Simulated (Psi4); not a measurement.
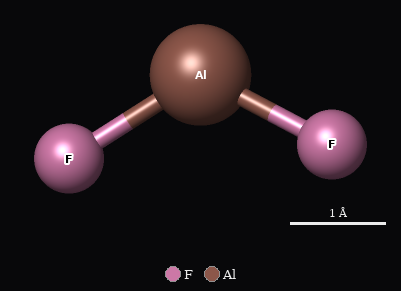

**Figure 1.** The input geometry (ball-and-stick view, seen at a tilt). Sticks mark near contacts. Bond lengths as drawn: Al–F 1.65 Å.

Run report: AlF2, geometry relaxation (part 1 of 4)

System: AlF2, multiplicity 2, SMILES [F][Al][F].
Method: HF/cc-pVTZ, UHF (Psi4 1.11).

The geometry comes from this level: PBE0-D4/def2-TZVP.

## Input file (calc.py)
```python
import psi4

psi4.set_memory('1600 MB')
psi4.set_num_threads(1)
psi4.core.set_output_file('alf2.out', False)

mol = psi4.geometry("""
0 2
F      0.533000    -1.361200     0.136400
Al     0.388700     0.275400     0.245200
F     -0.932500     1.021000    -0.394800
symmetry c1
""")

psi4.set_options({
    'basis': 'cc-pVTZ',
    'reference': 'uhf',
    'puream': True,
    'scf_type': 'pk',
    'g_convergence': 'gau_tight',
    'geom_maxiter': 50,
    'maxiter': 150,
})

result = psi4.optimize('scf')
print('E =', round(result, 9))
print(mol.to_string(dtype='xyz', units='Angstrom'))
```

Hardware: 1 thread of Intel Xeon @ 2.50GHz (Skylake/Cascade Lake), 16 GiB of memory available, shared host.

Launched with:
```bash
python calc.py
```

## What the program printed
```
gradient() will perform analytic gradient computation.

   => Loading Basis Set <=

    Name: CC-PVTZ
    Role: ORBITAL
    Keyword: BASIS

         ---------------------------------------------------------
                                   SCF
                              UHF Reference
                        1 Threads,   1525 MiB Core
         ---------------------------------------------------------

  ==> Geometry <==

    Molecular point group: c1
    Full point group: Cs

    Geometry (in Angstrom), charge = 0, multiplicity = 2:

       Center              X                  Y                   Z               Mass
    ------------   -----------------  -----------------  -----------------  -----------------
         F            0.481101511460    -1.383050572050    -0.000000000000    18.998403162730
         AL           0.407001921208     0.261828979991    -0.000000000000    26.981538530000
         F           -1.059125776173     1.011200967039     0.000000000000    18.998403162730

  Running in c1 symmetry.

  Rotational constants: A =      1.55996  B =      0.21896  C =      0.19201 [cm^-1]
  Rotational constants: A =  46766.27906  B =   6564.33868  C =   5756.34987 [MHz]
  Nuclear repulsion =   90.260752901983039

  Charge       = 0
  Multiplicity = 2
  Electrons    = 31
  Nalpha       = 16
  Nbeta        = 15

  ==> Algorithm <==

  SCF Algorithm Type is PK.
  DIIS enabled.
  MOM disabled.
  Fractional occupation disabled.
  Guess Type is SAD.
  Energy threshold   = 1.00e-08
  Density threshold  = 1.00e-08
  Integral threshold = 1.00e-12

  ==> Primary Basis <==

  Basis Set: CC-PVTZ
    Blend: CC-PVTZ
    Number of shells: 32
    Number of basis functions: 94
    Number of Cartesian functions: 109
    Spherical Harmonics?: true
    Max angular momentum: 3

  ==> Integral Setup <==

  Using in-core PK algorithm.
   Calculation information:
      Number of atoms:                   3
      Number of AO shells:              32
      Number of primitives:            112
      Number of atomic orbitals:       109
      Number of basis functions:        94

      Integral cutoff                 1.00e-12
      Number of threads:                 1

  Performing in-core PK
  Using 19940690 doubles for integral storage.
  We computed 130475 shell quartets total.
  Whereas there are 139656 unique shell quartets.

  ==> DiskJK: Disk-Based J/K Matrices <==

    J tasked:                  Yes
    K tasked:                  Yes
    wK tasked:                  No
    Memory [MiB]:             1144
    Schwarz Cutoff:          1E-12

  Minimum eigenvalue in the overlap matrix is 4.5611446221E-03.
  Reciprocal condition number of the overlap matrix is 1.2313656362E-03.
    Using symmetric orthogonalization.

  ==> Pre-Iterations <==

  SCF Guess: Superposition of Atomic Densities via on-the-fly atomic UHF (no occupation information).

   -------------------------
    Irrep   Nso     Nmo
   -------------------------
     A         94      94
   -------------------------
    Total      94      94
   -------------------------

  ==> Iterations <==

                        Total Energy        Delta E     RMS |[F,P]|

   @UHF iter SAD:  -439.84231296552139   -4.39842e+02   0.00000e+00
   @UHF iter   1:  -440.90193562504595   -1.05962e+00   5.75937e-03 DIIS/ADIIS
   @UHF iter   2:  -440.96197804465811   -6.00424e-02   4.40483e-03 DIIS/ADIIS
   @UHF iter   3:  -441.00529252034846   -4.33145e-02   2.35634e-04 DIIS/ADIIS
   @UHF iter   4:  -441.00615592287448   -8.63403e-04   8.30474e-05 DIIS
   @UHF iter   5:  -441.00629635036654   -1.40427e-04   2.74673e-05 DIIS
   @UHF iter   6:  -441.00631076075047   -1.44104e-05   7.00078e-06 DIIS
   @UHF iter   7:  -441.00631171981200   -9.59062e-07   2.23658e-06 DIIS
   @UHF iter   8:  -441.00631179457446   -7.47625e-08   7.24771e-07 DIIS
   @UHF iter   9:  -441.00631180098077   -6.40631e-09   2.18708e-07 DIIS
   @UHF iter  10:  -441.00631180159468   -6.13909e-10   7.11601e-08 DIIS
   @UHF iter  11:  -441.00631180166278   -6.80984e-11   2.91649e-08 DIIS
   @UHF iter  12:  -441.00631180167233   -9.54969e-12   1.42677e-08 DIIS
   @UHF iter  13:  -441.00631180167380   -1.47793e-12   3.58375e-09 DIIS
  Energy and wave function converged.

  ==> Post-Iterations <==

   @Spin Contamination Metric:   1.315255264E-03
   @S^2 Expected:                7.500000000E-01
   @S^2 Observed:                7.513152553E-01
   @S   Expected:                5.000000000E-01
   @S   Observed:                5.000000000E-01

    Orbital Energies [Eh]
    ---------------------

    Alpha Occupied:

       1A    -58.539106     2A    -26.266499     3A    -26.266495
       4A     -4.952608     5A     -3.267088     6A     -3.264012
       7A     -3.263418     8A     -1.559431     9A     -1.551451
      10A     -0.712745    11A     -0.676750    12A     -0.648335
      13A     -0.639249    14A     -0.626444    15A     -0.623143
      16A     -0.363319

    Alpha Virtual:

      17A      0.035311    18A      0.113341    19A      0.116048
      20A      0.215520    21A      0.258810    22A      0.273788
      23A      0.311127    24A      0.321001    25A      0.327715
      26A      0.372722    27A      0.443019    28A      0.504967
      29A      0.825216    30A      0.833465    31A      0.836967
      32A      0.840376    33A      0.840743    34A      0.862819
      35A      0.880668    36A      1.001946    37A      1.008007
      38A      1.008921    39A      1.046572    40A      1.094563
      41A      1.140442    42A      1.152831    43A      1.177888
      44A      1.249876    45A      1.361445    46A      1.374338
      47A      1.727930    48A      1.830844    49A      2.070289
      50A      2.272593    51A      2.305964    52A      2.345228
      53A      2.384397    54A      2.413470    55A      2.548404
      56A      2.676062    57A      2.680024    58A      2.700041
      59A      2.722910    60A      2.843545    61A      3.127448
      62A      3.222923    63A      5.191530    64A      5.211540
      65A      5.237835    66A      5.301344    67A      5.471752
      68A      5.493331    69A      7.393186    70A      7.393223
      71A      7.394549    72A      7.406819    73A      7.407504
      74A      7.408084    75A      7.409983    76A      7.410396
      77A      7.411986    78A      7.414713    79A      7.416588
      80A      7.418058    81A      7.436029    82A      7.439144
      83A      8.898286    84A      8.921150    85A      8.946420
      86A      8.958174    87A      9.111507    88A      9.132658
      89A      9.162311    90A      9.197517    91A      9.202063
      92A      9.268084    93A     11.800473    94A     11.860813

    Beta Occupied:

       1A    -58.533220     2A    -26.263763     3A    -26.263758
       4A     -4.940832     5A     -3.259380     6A     -3.259190
       7A     -3.253498     8A     -1.550882     9A     -1.542912
      10A     -0.695178    11A     -0.657428    12A     -0.639850
      13A     -0.638215    14A     -0.626749    15A     -0.620280

    Beta Virtual:

      16A      0.006028    17A      0.080177    18A      0.134489
      19A      0.144119    20A      0.282159    21A      0.293073
      22A      0.294719    23A      0.329046    24A      0.334130
      25A      0.357895    26A      0.386207    27A      0.459429
      28A      0.532519    29A      0.844250    30A      0.846763
      31A      0.853875    32A      0.867122    33A      0.880343
      34A      0.890987    35A      0.899604    36A      1.012865
      37A      1.018491    38A      1.020314    39A      1.051052
      40A      1.099607    41A      1.142452    42A      1.176900
      43A      1.180706    44A      1.254316    45A      1.371491
      46A      1.382044    47A      1.743410    48A      1.834367
      49A      2.102504    50A      2.283926    51A      2.307230
      52A      2.346132    53A      2.387065    54A      2.413914
      55A      2.555648    56A      2.678876    57A      2.684491
      58A      2.703578    59A      2.725969    60A      2.849582
      61A      3.132437    62A      3.226602    63A      5.194761
      64A      5.212085    65A      5.238421    66A      5.303712
      67A      5.479664    68A      5.500421    69A      7.394449
      70A      7.395524    71A      7.395546    72A      7.408905
      73A      7.409100    74A      7.410399    75A      7.410768
      76A      7.411789    77A      7.413348    78A      7.416215
      79A      7.418695    80A      7.419394    81A      7.439018
      82A      7.441936    83A      8.900220    84A      8.922324
      85A      8.948907    86A      8.959122    87A      9.115533
      88A      9.137544    89A      9.166238    90A      9.204895
      91A      9.209056    92A      9.273130    93A     11.802411
      94A     11.862965

    Final Occupation by Irrep:
              A
    DOCC [    15 ]
    SOCC [     1 ]
    NA   [    16 ]
    NB   [    15 ]

  @UHF Final Energy:  -441.00631180167380

   => Energetics <=

    Nuclear Repulsion Energy =             90.2607529019830395
    One-Electron Energy =                -796.5688997176745261
    Two-Electron Energy =                 265.3018350140177404
    Total Energy =                       -441.0063118016738031

  UHF NO Occupations:
  HONO-2 :   14  A 1.9998340
  HONO-1 :   15  A 1.9996575
  HONO-0 :   16  A 1.0000000
  LUNO+0 :   17  A 0.0003425
  LUNO+1 :   18  A 0.0001660
  LUNO+2 :   19  A 0.0001104
  LUNO+3 :   20  A 0.0000151

Computation Completed

Properties will be evaluated at   0.000000,   0.000000,   0.000000 [a0]

Properties computed using the SCF density matrix

 Multipole Moments:

 ------------------------------------------------------------------------------------
     Multipole            Electronic (a.u.)      Nuclear  (a.u.)        Total (a.u.)
 ------------------------------------------------------------------------------------

 L = 1.  Multiply by 2.5417464519 to convert [e a0] to [Debye]
 Dipole X            :          0.4662670            0.1678201            0.6340872
 Dipole Y            :          0.2999689            0.1079606            0.4079296
 Dipole Z            :          0.0000000           -0.0000000            0.0000000
 Magnitude           :                                                    0.7539715

 ------------------------------------------------------------------------------------

	total time  =          6 seconds =       0.10 minutes

         ------------------------------------------------------------
                                   SCF GRAD
         ------------------------------------------------------------

  ==> Geometry <==

    Molecular point group: c1
    Full point group: Cs

    Geometry (in Angstrom), charge = 0, multiplicity = 2:

       Center              X                  Y                   Z               Mass
    ------------   -----------------  -----------------  -----------------  -----------------
         F            0.481101511460    -1.383050572050    -0.000000000000    18.998403162730
         AL           0.407001921208     0.261828979991    -0.000000000000    26.981538530000
         F           -1.059125776173     1.011200967039     0.000000000000    18.998403162730

  Nuclear repulsion =   90.260752901983039

  ==> Basis Set <==

  Basis Set: CC-PVTZ
    Blend: CC-PVTZ
    Number of shells: 32
    Number of basis functions: 94
    Number of Cartesian functions: 109
    Spherical Harmonics?: true
    Max angular momentum: 3

  ==> DirectJKGrad: Integral-Direct SCF Gradients <==

    Gradient:                    1
    J tasked:                  Yes
    K tasked:                  Yes
    wK tasked:                  No
    Integrals threads:           1
    Schwarz Cutoff:          1E-12

  -Total Gradient:
     Atom            X                  Y                   Z
    ------   -----------------  -----------------  -----------------
       1        0.002230780325    -0.006443218251    -0.000000000000
       2        0.002703053127     0.001744308554     0.000000000000
       3       -0.004933833451     0.004698909695    -0.000000000000

	total time  =         13 seconds =       0.22 minutes

    			-----------------------------------------

    			 OPTKING 3.0: for geometry optimizations

    			        with contributions from

    			-----------------------------------------

	                            ===> Fragment 1 <==

	 Z (Atomic Numbers)          Masses                          Geom
	       9.000000            18.998403          0.90915010 -2.61358680 -0.00000000
	      13.000000            26.981539          0.76912216  0.49478506 -0.00000000
	       9.000000            18.998403         -2.00145765  1.91089289  0.00000000

	 - Coordinate -           - BOHR/RAD -       - ANG/DEG -
	 R(1,2)           =         3.111524           1.646548
	 R(2,3)           =         3.111507           1.646538
	 B(1,2,3)         =         2.088321         119.651986

	        --- Internal Coordinate Step in ANG or DEG, aJ/ANG or AJ/DEG ---
	-------------------------------------------------------------------------------
	           Coordinate      Previous         Force          Change          New
	           ----------      --------        ------          ------        ------
	               R(1,2)       1.64655       -0.05386       -0.00801       1.63854
	               R(2,3)       1.64654       -0.05381       -0.00800       1.63854
	             B(1,2,3)     119.65199       -0.00046       -1.38051     118.27148
	-------------------------------------------------------------------------------

	                                 ==> Convergence Check <==

	Measures of convergence in internal coordinates in au.

	Criteria marked as inactive (o), active & met (*), and active & unmet ( ).

	----------------------------------------------------------------------------------------------~
	   Step    Total Energy     Delta E     Max Force     RMS Force      Max Disp      RMS Disp   ~
	----------------------------------------------------------------------------------------------~
	  Convergence Criteria              o    1.50e-05 *    1.00e-05 *    6.00e-05 *    4.00e-05 *~
	----------------------------------------------------------------------------------------------~
	     1    -441.00631180   -4.41e+02 o    6.54e-03      6.37e-03      2.41e-02      1.86e-02    ~
	----------------------------------------------------------------------------------------------

Next Geometry in Ang
	Fragment 1 (Ang)

	    F   0.4682957585  -1.3711419680  -0.0000000000
	   Al   0.4142822852   0.2665097022  -0.0000000000
	    F  -1.0536003872   0.9946116408   0.0000000000

    Structure for next step:
    Molecular point group: c1
    Full point group: Cs

    Geometry (in Angstrom), charge = 0, multiplicity = 2:

    F            0.467401304653    -1.371717034082    -0.000000000000
    AL           0.413387831359     0.265934636175    -0.000000000000
    F           -1.054494841100     0.994036574785     0.000000000000

gradient() will perform analytic gradient computation.

  ==> Geometry <==

    Molecular point group: c1
    Full point group: Cs

    Geometry (in Angstrom), charge = 0, multiplicity = 2:

       Center              X                  Y                   Z               Mass
    ------------   -----------------  -----------------  -----------------  -----------------
         F            0.467401304653    -1.371717034082    -0.000000000000    18.998403162730
         AL           0.413387831359     0.265934636175    -0.000000000000    26.981538530000
         F           -1.054494841100     0.994036574785     0.000000000000    18.998403162730

  Running in c1 symmetry.

  Rotational constants: A =      1.51214  B =      0.22427  C =      0.19530 [cm^-1]
  Rotational constants: A =  45332.81860  B =   6723.43536  C =   5855.05588 [MHz]
  Nuclear repulsion =   90.809395407104944

  Charge       = 0
  Multiplicity = 2
  Electrons    = 31
  Nalpha       = 16
  Nbeta        = 15

  ==> Algorithm <==

  SCF Algorithm Type is PK.
  DIIS enabled.
  MOM disabled.
  Fractional occupation disabled.
  Guess Type is READ.
  Energy threshold   = 1.00e-08
  Density threshold  = 1.00e-08
  Integral threshold = 1.00e-12

   => Loading Basis Set <=

    Name: CC-PVTZ
    Role: ORBITAL
    Keyword: BASIS

  Reading orbitals from file scr/alf2.default.5728.180.npy, no projection.

  ==> Integral Setup <==

  Using in-core PK algorithm.
   Calculation information:
      Number of atoms:                   3
      Number of AO shells:              32
      Number of primitives:            112
      Number of atomic orbitals:       109
      Number of basis functions:        94

      Integral cutoff                 1.00e-12
      Number of threads:                 1

  Performing in-core PK
  Using 19940690 doubles for integral storage.
  We computed 131205 shell quartets total.
  Whereas there are 139656 unique shell quartets.

  ==> DiskJK: Disk-Based J/K Matrices <==

    J tasked:                  Yes
    K tasked:                  Yes
    wK tasked:                  No
    Memory [MiB]:             1144
    Schwarz Cutoff:          1E-12

  Minimum eigenvalue in the overlap matrix is 4.4403624383E-03.
  Reciprocal condition number of the overlap matrix is 1.1955968833E-03.
    Using symmetric orthogonalization.

  ==> Pre-Iterations <==

  SCF Guess: Orbitals guess was supplied from a previous computation.
```

The Psi4 run behind this (3 atoms in its input) needed 90 s of wall time on one thread of Intel Xeon Platinum 8259CL (Skylake/Cascade Lake). The machine was shared with other jobs, which can slow a run.
